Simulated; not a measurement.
System: MnI2 monolayer.

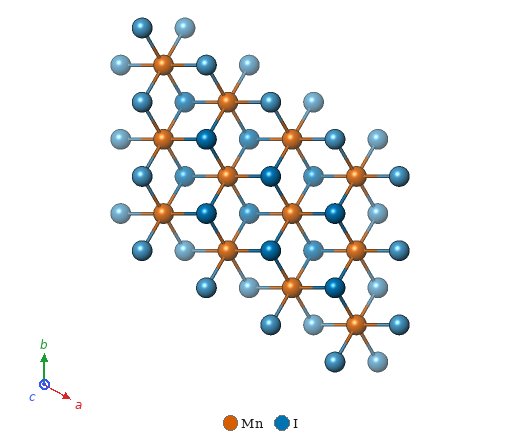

The structure (manganese orange, iodine blue). 3×1×1 cells are drawn. Some periodic images of atoms are drawn too.

The cell holds 6 atoms: 2 Mn and 4 I. Its edges and angles: a = 4.160 Å, b = 8.320 Å, c = 18.410 Å, α = 90.0°, β = 90.0°, γ = 120.0°. It derives from MnI2. one layer cut from the bulk crystal, unrelaxed, 15 A of vacuum. Vacuum lies along c.

```xyz
6
Lattice="4.1600 0.0000 0.0000 -4.1600 7.2053 0.0000 0.0000 0.0000 18.4100" Properties=species:S:1:pos:R:3
Mn    0.0000    0.0000    9.2050
Mn   -2.0800    3.6027    9.2050
I     2.0800    1.2009   10.9100
I     0.0000    4.8036   10.9100
I     0.0000    2.4018    7.5000
I    -2.0800    6.0044    7.5000
```

Computed with an electronic-structure code: PBE with U = 3.2 eV on Mn d; plane-wave spin-polarised DFT, collinear, PAW, self-consistent single point; PAW set soft_1. Settings: cutoff 420 eV, 6×3×1 k-mesh, Fermi-Dirac occupations, smearing width 0.1 eV, search for lower states off, initial order antiferro q=(0,1/2,0) +-, supercell matrix ([1, 0, 0], [0, 2, 0], [0, 0, 1]), start orbitals matrices of the lowest run so far, PAW set soft 1, starting moments 4.5 -4.5 0 0 0 0 μB. Functional: PBE with U = 3.2 eV on Mn d. The program's own search for lower states was off in the run that this rests on.

**Question.** What does the calculation give for the site moment?

Opposed moments of equal size cancel, so the cell has no net moment. Symmetry leaves 2 kinds of site among the 6 atoms, and equivalent atoms carry values of equal size. Of the site moment by atom, the largest in size is 4.62 μB, on Mn1.

Site moment by atom:

```
atom  site moment (μB)
 Mn1              4.62
 Mn2             -4.62
  I3              0.02
  I4             -0.02
  I5             -0.02
  I6              0.02
```

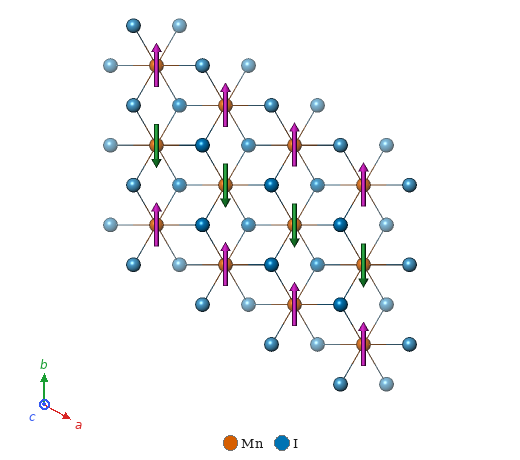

Site moment as arrows, the longest 4.62 μB. Up and down stand for the sign. Arrows give size and sign along the axis of quantisation, drawn up and down the page. The two directions have two colours. 3×1×1 cells are drawn.

Run time: 3.3 s on 4 threads of Intel Xeon 6975P-C (Granite Rapids), shared host (SCF, PBE+U, spin-polarised, MnI2, 6 atoms, k-mesh 6×3×1, cutoff 420 eV).

[Logs and program files are shortened in this print: banners, set-up blocks, solver, clock and traceback lines can be left out without a mark of their own.]

[Logs are printed without paths, hosts, clocks, repeated set-up lines and the standing remarks that a program may print on its own settings, such as how far it seeks lower states.]

[Hosts, paths, dates, database ids (printed as entryN), source tags and the programs' standing remarks are cut or masked in the printed files.]

[Where a cell is said to come from a database of computed structures, the database is the Materials Project.]
